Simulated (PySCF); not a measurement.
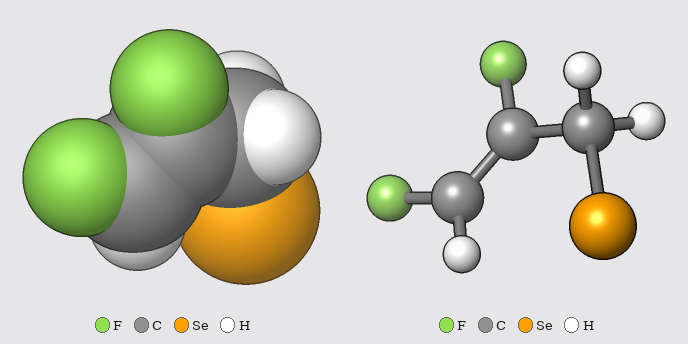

Two views of one molecule.

State: charge −1, singlet. Computed geometry: GFN2-xTB optimisation. No frequency run is at hand to confirm it as a minimum.

Identify the structure.

Formula C₃H₃F₂Se⁻. Its SMILES string is `F/C=C(\F)C[Se-]`. It has no ring. Among its groups: alkene, C–F bond. The point group is Cs. Coordination: 2 C trigonal planar; 1 C tetrahedral.

More results for the same structure follow; atom numbers are the same in all pictures, views and colours differ.

Geometry

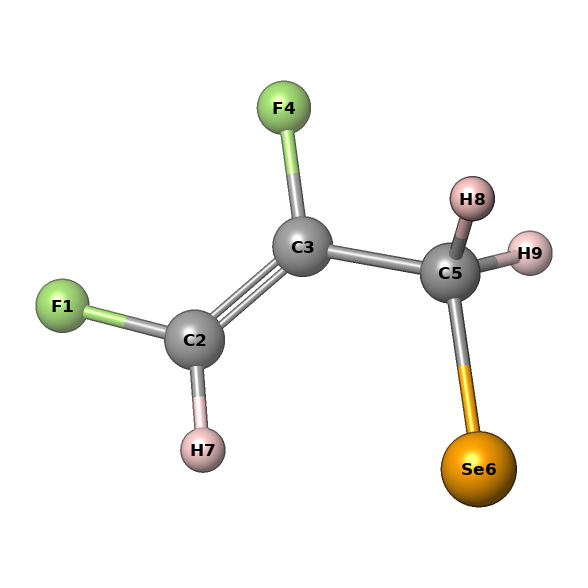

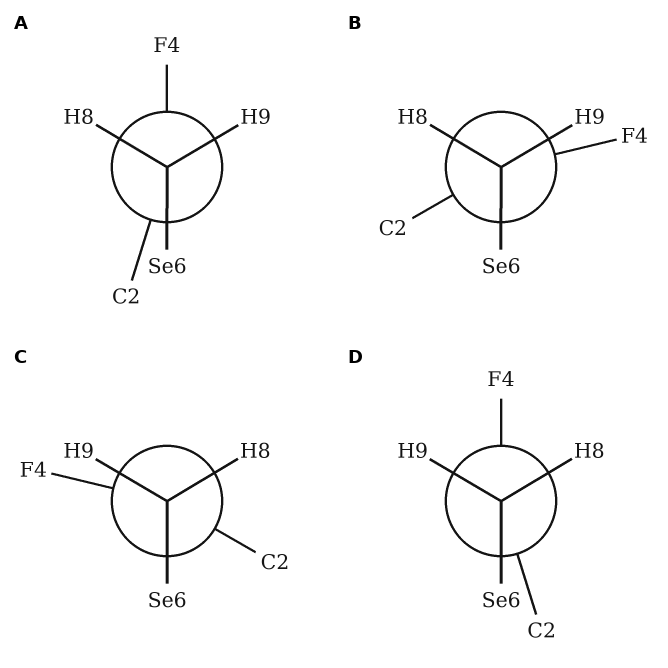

Depth is shown by fading: the farther an atom, the more it takes the colour of the background. Bonds that would overlap in a projection are set slightly apart. No frequency run is at hand to confirm it as a minimum.

Question: Which Newman projection shows the view along C5–C3, with C5 in front?

Answer: A. The torsion angle Se6–C5–C3–F4 is 180°, antiperiplanar (anti).

NMR shielding

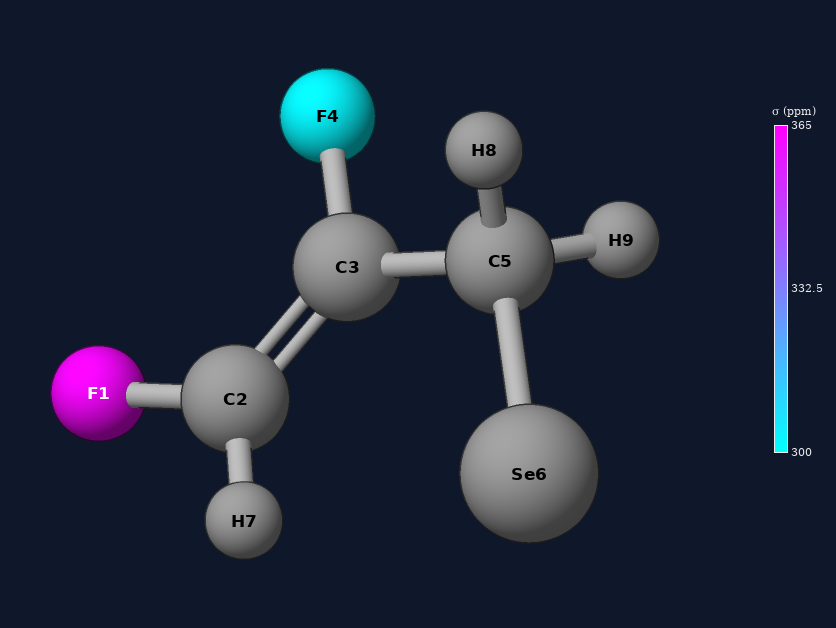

Atoms are coloured by their isotropic NMR shieldings (F only, the others grey). No frequency run is at hand to confirm it as a minimum. Method: GIAO PBE0/pcSseg-1 NMR shielding, non-relativistic, gas phase (PySCF 2.14.0).

Give the isotropic NMR shieldings of the F atoms atom by atom.

```csv
atom,σ (ppm)
F1,363.2
F4,302.3
```

Electronic properties

No frequency run is at hand to confirm it as a minimum. Method: PBE0/def2-SVPD, gas phase (PySCF 2.14.0).

Predict the main results.

- HOMO energy (Kohn–Sham orbital): −0.47 eV
- mean static polarisability: 87.9 bohr³

Bond orders

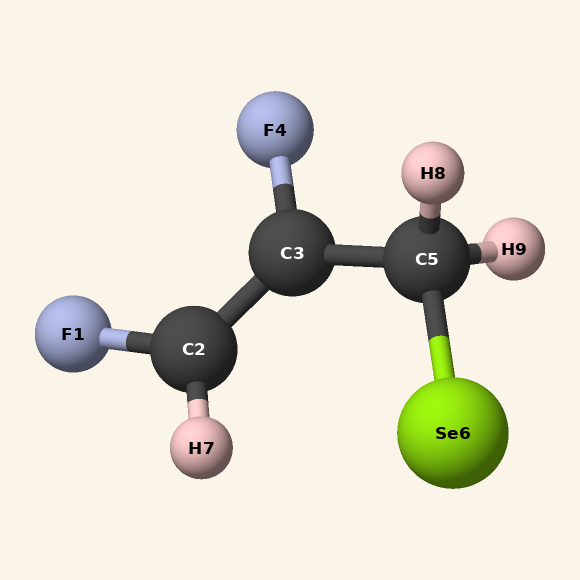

Every bond is drawn as one stick. No frequency run is at hand to confirm it as a minimum. Computed with PBE0/pcSseg-1 (PySCF 2.14.0).

List the Mayer bond orders of F1–C2, C2–C3, C2–H7, C3–F4, C3–C5, C5–Se6, C5–H8 (one bond of each equivalent set).

```tsv
bond	Mayer order	length (Å)
F1–C2	0.89	1.355
C2–C3	1.81	1.320
C2–H7	0.94	1.075
C3–F4	0.89	1.370
C3–C5	1.01	1.479
C5–Se6	1.05	1.942
C5–H8	0.93	1.094
```

Charges

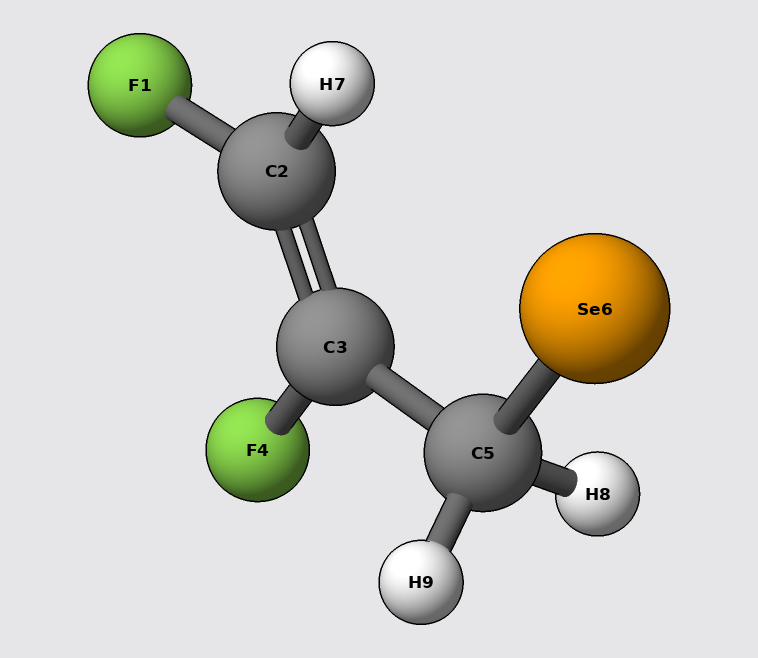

The questions are on Mulliken charges. No frequency run is at hand to confirm it as a minimum. Method: PBE0/pcSseg-1, gas phase (PySCF 2.14.0).

Question: Which atom carries the highest charge (most positive or least negative)?

Answer: C2 (0.17 e).

Question: And the lowest?

Answer: Se6 (−0.76 e).

Give the Mulliken charges atom by atom.

```json
{"atom": "F1", "value (e)": "−0.33"}
{"atom": "C2", "value (e)": "0.17"}
{"atom": "C3", "value (e)": "0.14"}
{"atom": "F4", "value (e)": "−0.33"}
{"atom": "C5", "value (e)": "−0.24"}
{"atom": "Se6", "value (e)": "−0.76"}
{"atom": "H7", "value (e)": "0.10"}
{"atom": "H8", "value (e)": "0.12"}
{"atom": "H9", "value (e)": "0.12"}
```

Mulliken values depend strongly on the basis set and can even reverse the polarity of a bond. The geometry is semi-empirical. Around Se such bond lengths and angles can be off by a tenth of an ångström or more and by several degrees, and values that hang on the shape move with them.

Wall times with 9 atoms in the input: PBE0/pcSseg-1 NMR shielding, 22 s; TDDFT PBE0/def2-SVPD, 28 s. They ran on one thread of Arm Neoverse N1. Each time covers all that its run computed. The hosts were shared with other jobs.
